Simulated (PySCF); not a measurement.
C4H8N2Si: saddle-point search (part 1 of 2)

System: C4H8N2Si.
Method: PBE0-D3(BJ)/def2-SVP saddle search from the GFN2-xTB point and Hessian, gas phase (PySCF 2.14.0).

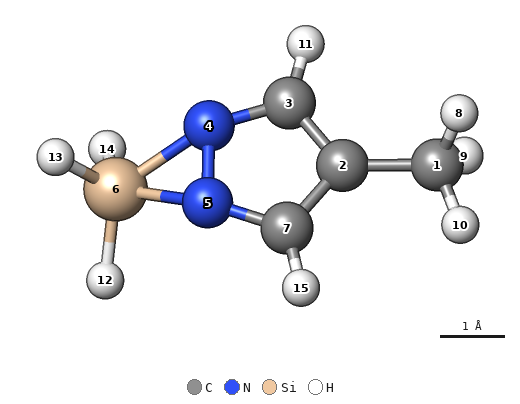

Fig. 1: The structure as given in the input (ball-and-stick view, seen at a tilt; atoms are numbered from 1 in the order of the input).

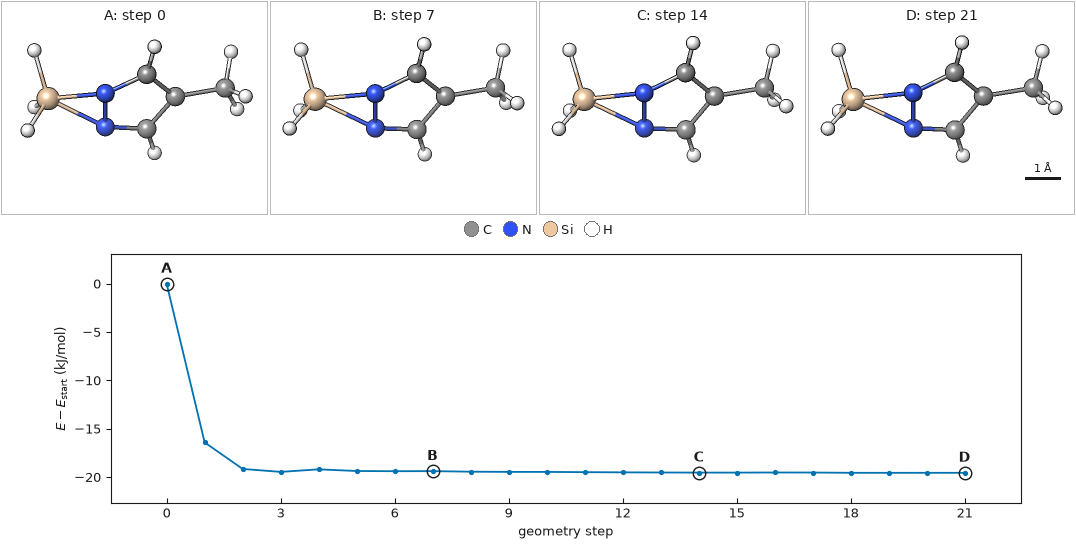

Fig. 2: Frames of the saddle-point search (ball-and-stick view, seen at a tilt) above the curves, on which the letters mark them (steps are counted from 0).

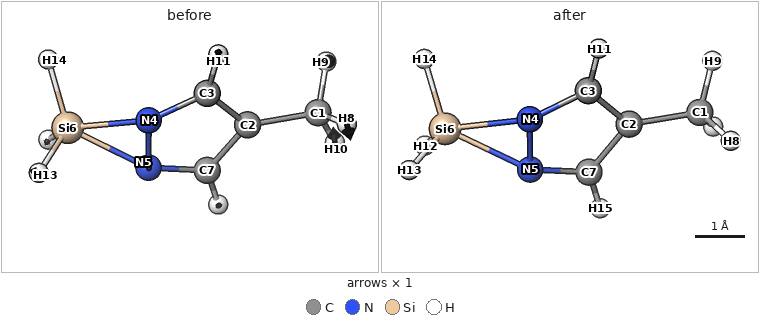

Fig. 3: Before (left) and after (right) the saddle-point search, at one scale (ball-and-stick view, seen at a tilt). The black arrows give the displacements, at true length. Over 21 geometry steps the energy falls by 19.6 kJ/mol. Largest force component: 0.84 eV/Å at the start, 0.011 eV/Å at the end. The largest move after the best rigid fit is that of H8, 0.40 Å. By element the largest moves are H 0.40 Å, N 0.09 Å, C 0.07 Å, Si 0.06 Å. Among the contacts that change: N4–Si6 1.853 → 1.938 Å, N5–Si6 1.856 → 1.937 Å, Si6–H13 1.449 → 1.483 Å, Si6–H12 1.472 → 1.502 Å. Among the angles that change: N5–Si6–H13 97.5° → 102.8°, N4–Si6–H13 97.7° → 102.7°, H12–Si6–H13 113.7° → 110.2°. (Atoms are counted from 1 in the order of the input.)

The input and output of the run follow.

### Input
```
{"job": {"xc": "PBE0", "basis": "def2-SVP", "kind": "refine"}, "charge": 0, "multiplicity": 1}
C     -2.525273    -0.248735    -0.271206
C     -1.077253     0.031108    -0.064534
C     -0.316600    -0.204987     1.079932
N      0.916197     0.238110     0.879998
N      1.002774     0.728143    -0.377789
Si     2.608243    -0.023597     0.171770
C     -0.177083     0.592598    -0.967139
H     -3.131722     0.359900     0.399286
H     -2.745007    -1.295744    -0.065503
H     -2.809458    -0.024897    -1.296500
H     -0.610651    -0.640752     2.014781
H      3.062621    -0.396264    -1.177928
H      3.220730     1.188353     0.677547
H      2.921260    -1.217570     0.974755
H     -0.338778     0.914335    -1.977468
```

The first line tells a small driver script what to run in PySCF; the rest is the geometry in Å.

Launch command:
```bash
OMP_NUM_THREADS=1 python <driver script> task.json out
```

### The program's output
```
step      E/eV     max force
  0    -15115.52948   0.8754
  1    -15115.69951   0.3807
  2    -15115.72796   0.1817
  3    -15115.73112   0.1929
  4    -15115.72839   0.0543
  5    -15115.73018   0.0239
  6    -15115.73039   0.0430
  7    -15115.73030   0.1236
  8    -15115.73091   0.0251
  9    -15115.73111   0.0882
 10    -15115.73115   0.0164
 11    -15115.73140   0.0297
 12    -15115.73161   0.0380
 13    -15115.73177   0.0511
 14    -15115.73188   0.0557
 15    -15115.73189   0.0909
 16    -15115.73177   0.1425
 17    -15115.73181   0.1637
 18    -15115.73211   0.0203
 19    -15115.73213   0.0173
 20    -15115.73211   0.0178
 21    -15115.73211   0.0118
```

### Trajectory as extended XYZ (Å, eV, eV/Å), 22 frames, from step=0 to step=21
```
15
Properties=species:S:1:pos:R:3:forces:R:3 step=0 energy=-15115.52948
C    -2.5253   -0.2487   -0.2712    0.4340   0.1240   0.1170
C    -1.0773    0.0311   -0.0645   -0.3850  -0.0600  -0.0500
C    -0.3166   -0.2050    1.0799   -0.2540  -0.0400  -0.1440
N     0.9162    0.2381    0.8800   -0.5120   0.2500   0.5780
N     1.0028    0.7281   -0.3778   -0.4190   0.6090  -0.3230
Si    2.6082   -0.0236    0.1718    0.8400  -0.2440  -0.0340
C    -0.1771    0.5926   -0.9671   -0.2610  -0.1150   0.0600
H    -3.1317    0.3599    0.3993   -0.3100   0.1890   0.1770
H    -2.7450   -1.2957   -0.0655   -0.1660  -0.3550   0.0270
H    -2.8095   -0.0249   -1.2965   -0.2030   0.0420  -0.3430
H    -0.6107   -0.6408    2.0148   -0.1500  -0.3030   0.5520
H     3.0626   -0.3963   -1.1779    0.3970  -0.1750  -0.5070
H     3.2207    1.1884    0.6775    0.7350   0.4070   0.2060
H     2.9213   -1.2176    0.9748    0.3420  -0.4820   0.3030
H    -0.3388    0.9143   -1.9775   -0.0860   0.1530  -0.6190
15
Properties=species:S:1:pos:R:3:forces:R:3 step=1 energy=-15115.69951
C    -2.5560   -0.2387   -0.2697    0.0600   0.0290   0.0450
C    -1.1040    0.0214   -0.0659   -0.1230  -0.0230  -0.0210
C    -0.3397   -0.2264    1.0793   -0.0650  -0.0390  -0.0150
N     0.8982    0.2242    0.8827   -0.1200   0.0860   0.2150
N     0.9844    0.7246   -0.3762   -0.0630   0.1960  -0.0880
Si    2.6539   -0.0116    0.1740    0.1820  -0.0960  -0.0490
C    -0.2013    0.5877   -0.9696   -0.0780  -0.0400  -0.0270
H    -3.1686    0.4231    0.3589   -0.0890   0.0280   0.0110
H    -2.8102   -1.2749   -0.0092   -0.0690  -0.0630  -0.0050
H    -2.8355   -0.0677   -1.3155   -0.0800  -0.0090  -0.0730
H    -0.6286   -0.6814    2.0190   -0.0650  -0.1070   0.1870
H     3.1563   -0.3622   -1.1863    0.1250  -0.0300  -0.1830
H     3.3060    1.1934    0.6993    0.3250   0.1740   0.0950
H     3.0052   -1.2227    0.9702    0.1040  -0.1600   0.1270
H    -0.3602    0.9113   -1.9910   -0.0440   0.0540  -0.2170
15
Properties=species:S:1:pos:R:3:forces:R:3 step=2 energy=-15115.72796
C    -2.5607   -0.2510   -0.2759   -0.1070   0.0140  -0.0170
C    -1.1093    0.0221   -0.0645   -0.0060  -0.0040  -0.0050
C    -0.3443   -0.2276    1.0837   -0.0110  -0.0050   0.0000
N     0.8909    0.2489    0.9004   -0.0670   0.0190   0.0520
N     0.9762    0.7644   -0.3573   -0.0710   0.0550  -0.0250
Si    2.6581   -0.0092    0.1719    0.1730   0.0260   0.0490
C    -0.2082    0.6110   -0.9602   -0.0080  -0.0080   0.0090
H    -3.1913    0.4460    0.3063    0.0560  -0.0920  -0.0800
H    -2.8242   -1.2762    0.0358    0.0010   0.1020  -0.0350
H    -2.8320   -0.1383   -1.3387    0.0140  -0.0250   0.1300
H    -0.6326   -0.7036    2.0196   -0.0030  -0.0100   0.0130
H     3.1412   -0.3599   -1.2040    0.0200  -0.0150  -0.0460
H     3.4017    1.1644    0.6966    0.0000  -0.0220  -0.0170
H     3.0041   -1.2315    0.9713    0.0090  -0.0390   0.0040
H    -0.3694    0.9406   -1.9849   -0.0010   0.0040  -0.0320
15
Properties=species:S:1:pos:R:3:forces:R:3 step=3 energy=-15115.73112
C    -2.5690   -0.2446   -0.2744   -0.0890  -0.0370   0.0300
C    -1.1116    0.0135   -0.0697   -0.0140  -0.0040   0.0250
C    -0.3386   -0.2569    1.0683   -0.0330  -0.0180  -0.0150
N     0.8946    0.2306    0.8853    0.0710   0.0160  -0.0840
N     0.9708    0.7719   -0.3630   -0.1030   0.0450  -0.0340
Si    2.6712   -0.0075    0.1880   -0.0270  -0.0910   0.0560
C    -0.2161    0.6237   -0.9606    0.0180  -0.0050   0.0540
H    -3.1901    0.4928    0.2701    0.0880  -0.1230  -0.0990
H    -2.8558   -1.2497    0.0866    0.0400   0.1760  -0.0680
H    -2.8327   -0.1784   -1.3433    0.0090  -0.0200   0.1360
H    -0.6189   -0.7526    1.9977    0.0070   0.0100  -0.0220
H     3.1387   -0.3718   -1.1913   -0.0050  -0.0070  -0.0050
H     3.3998    1.1807    0.6894    0.0280   0.0290   0.0170
H     3.0426   -1.2196    0.9972    0.0100   0.0170   0.0060
H    -0.3848    0.9679   -1.9802    0.0020   0.0100   0.0030
15
Properties=species:S:1:pos:R:3:forces:R:3 step=4 energy=-15115.72839
C    -2.5494   -0.2703   -0.2860    0.0110   0.0200   0.0030
C    -1.1050    0.0332   -0.0582    0.0050   0.0120  -0.0130
C    -0.3459   -0.2035    1.0976    0.0270   0.0010   0.0100
N     0.8851    0.2936    0.9290   -0.0070  -0.0300  -0.0100
N     0.9736    0.8118   -0.3303   -0.0060  -0.0370  -0.0050
Si    2.6526   -0.0138    0.1674   -0.0490   0.0200  -0.0120
C    -0.2045    0.6378   -0.9444    0.0210  -0.0030   0.0110
H    -3.2016    0.4103    0.2851    0.0090  -0.0110  -0.0140
H    -2.7943   -1.2976    0.0240   -0.0100   0.0090  -0.0020
H    -2.8131   -0.1678   -1.3488    0.0120  -0.0050   0.0280
H    -0.6346   -0.6897    2.0295    0.0050   0.0160  -0.0200
H     3.0894   -0.3925   -1.2205    0.0040   0.0330   0.0140
H     3.4444    1.1388    0.6695   -0.0270  -0.0460  -0.0040
H     2.9632   -1.2538    0.9588    0.0040   0.0300   0.0030
H    -0.3598    0.9633   -1.9726    0.0010  -0.0090   0.0100
15
Properties=species:S:1:pos:R:3:forces:R:3 step=5 energy=-15115.73018
C    -2.5624   -0.2525   -0.2767    0.0230  -0.0050   0.0030
C    -1.1105    0.0219   -0.0642   -0.0080  -0.0050   0.0040
C    -0.3450   -0.2272    1.0842   -0.0060  -0.0010  -0.0060
N     0.8893    0.2543    0.9028   -0.0040   0.0090   0.0080
N     0.9734    0.7727   -0.3545   -0.0060   0.0130  -0.0040
Si    2.6634   -0.0092    0.1746    0.0230  -0.0040  -0.0050
C    -0.2099    0.6148   -0.9584   -0.0040   0.0000  -0.0050
H    -3.1942    0.4443    0.2958   -0.0110   0.0160   0.0060
H    -2.8289   -1.2719    0.0394   -0.0030  -0.0080   0.0050
H    -2.8317   -0.1488   -1.3365   -0.0060  -0.0010  -0.0150
H    -0.6323   -0.7059    2.0191   -0.0020  -0.0070   0.0100
H     3.1401   -0.3583   -1.2064    0.0020  -0.0090  -0.0030
H     3.4140    1.1593    0.6946    0.0020   0.0130   0.0080
H     3.0055   -1.2361    0.9707    0.0000  -0.0130  -0.0030
H    -0.3709    0.9428   -1.9845    0.0000   0.0030  -0.0040
15
Properties=species:S:1:pos:R:3:forces:R:3 step=6 energy=-15115.73039
C    -2.5625   -0.2530   -0.2756   -0.0300   0.0000  -0.0080
C    -1.1102    0.0204   -0.0645    0.0000   0.0010  -0.0040
C    -0.3440   -0.2285    1.0832    0.0110   0.0060  -0.0020
N     0.8898    0.2555    0.9018   -0.0120  -0.0050   0.0110
N     0.9728    0.7753   -0.3551    0.0050  -0.0070   0.0030
Si    2.6651   -0.0084    0.1747   -0.0060  -0.0030  -0.0190
C    -0.2105    0.6153   -0.9588   -0.0050   0.0030  -0.0040
H    -3.1937    0.4583    0.2832    0.0210  -0.0280  -0.0250
H    -2.8334   -1.2667    0.0593    0.0050   0.0350  -0.0080
H    -2.8301   -0.1677   -1.3393    0.0090  -0.0070   0.0410
H    -0.6304   -0.7083    2.0182    0.0010  -0.0030   0.0020
H     3.1478   -0.3479   -1.2076   -0.0040   0.0040   0.0080
H     3.4110    1.1581    0.7070    0.0050  -0.0040   0.0020
H     3.0003   -1.2460    0.9583    0.0000   0.0060   0.0030
H    -0.3720    0.9435   -1.9849   -0.0010   0.0030   0.0000
15
Properties=species:S:1:pos:R:3:forces:R:3 step=7 energy=-15115.73030
C    -2.5632   -0.2559   -0.2743   -0.0440  -0.0240  -0.0200
C    -1.1103    0.0206   -0.0656   -0.0180  -0.0040   0.0010
C    -0.3434   -0.2326    1.0810   -0.0050   0.0010  -0.0030
N     0.8886    0.2553    0.9035   -0.0070  -0.0050   0.0100
N     0.9709    0.7825   -0.3509    0.0470  -0.0230   0.0270
Si    2.6643   -0.0079    0.1685    0.0170   0.0670   0.0100
C    -0.2125    0.6235   -0.9561   -0.0020  -0.0060  -0.0080
H    -3.1929    0.5015    0.2256    0.0370  -0.0680  -0.0510
H    -2.8445   -1.2418    0.1339    0.0140   0.1080  -0.0490
H    -2.8190   -0.2466   -1.3468    0.0190  -0.0060   0.1220
H    -0.6289   -0.7205    2.0123    0.0000   0.0000  -0.0020
H     3.1612   -0.3097   -1.2179   -0.0100  -0.0040   0.0140
H     3.4194    1.1386    0.7398   -0.0430  -0.0330  -0.0340
H     2.9850   -1.2646    0.9273   -0.0100  -0.0020  -0.0200
H    -0.3745    0.9577   -1.9803    0.0030  -0.0010   0.0040
15
Properties=species:S:1:pos:R:3:forces:R:3 step=8 energy=-15115.73091
C    -2.5622   -0.2541   -0.2758    0.0200   0.0150   0.0020
C    -1.1101    0.0202   -0.0644   -0.0030   0.0020  -0.0040
C    -0.3436   -0.2332    1.0822    0.0030   0.0000   0.0030
N     0.8893    0.2537    0.9041   -0.0040  -0.0040   0.0050
N     0.9719    0.7797   -0.3505    0.0110  -0.0080   0.0070
Si    2.6647   -0.0074    0.1724   -0.0160   0.0000  -0.0080
C    -0.2113    0.6211   -0.9555    0.0000   0.0010  -0.0010
H    -3.1933    0.4792    0.2510   -0.0040   0.0070   0.0030
H    -2.8397   -1.2516    0.0942   -0.0070  -0.0180   0.0090
H    -2.8225   -0.2068   -1.3421    0.0000  -0.0030  -0.0140
H    -0.6294   -0.7197    2.0142    0.0010   0.0010  -0.0020
H     3.1479   -0.3371   -1.2112   -0.0010   0.0030  -0.0060
H     3.4143    1.1522    0.7142   -0.0010   0.0030   0.0010
H     2.9968   -1.2510    0.9473    0.0000   0.0000   0.0020
H    -0.3729    0.9546   -1.9799    0.0010   0.0000   0.0020
15
Properties=species:S:1:pos:R:3:forces:R:3 step=9 energy=-15115.73111
C    -2.5605   -0.2541   -0.2771   -0.0850  -0.0120  -0.0130
C    -1.1094    0.0196   -0.0633    0.0100   0.0040  -0.0010
C    -0.3422   -0.2439    1.0804   -0.0010   0.0020  -0.0040
N     0.8898    0.2472    0.9067    0.0070   0.0000  -0.0060
N     0.9707    0.7863   -0.3427    0.0000  -0.0050   0.0050
Si    2.6634   -0.0077    0.1711   -0.0150   0.0010   0.0000
C    -0.2120    0.6315   -0.9488    0.0010   0.0030   0.0040
H    -3.1930    0.5121    0.2057    0.0460  -0.0600  -0.0420
H    -2.8499   -1.2316    0.1422    0.0130   0.0720  -0.0310
H    -2.8090   -0.2598   -1.3503    0.0140  -0.0030   0.0870
H    -0.6270   -0.7402    2.0074    0.0010  -0.0010  -0.0040
H     3.1387   -0.3309   -1.2168    0.0010   0.0000  -0.0020
H     3.4129    1.1504    0.7156    0.0080   0.0060   0.0020
H     3.0014   -1.2535    0.9398    0.0010  -0.0030   0.0020
H    -0.3739    0.9747   -1.9699   -0.0010  -0.0010   0.0030
```

Time and hardware: the PySCF run behind this (15 atoms in its input) took 2.9 min of wall time on one thread of AMD EPYC 9R45, with a peak memory of 0.6 GiB. The host was shared, so the time is rough.
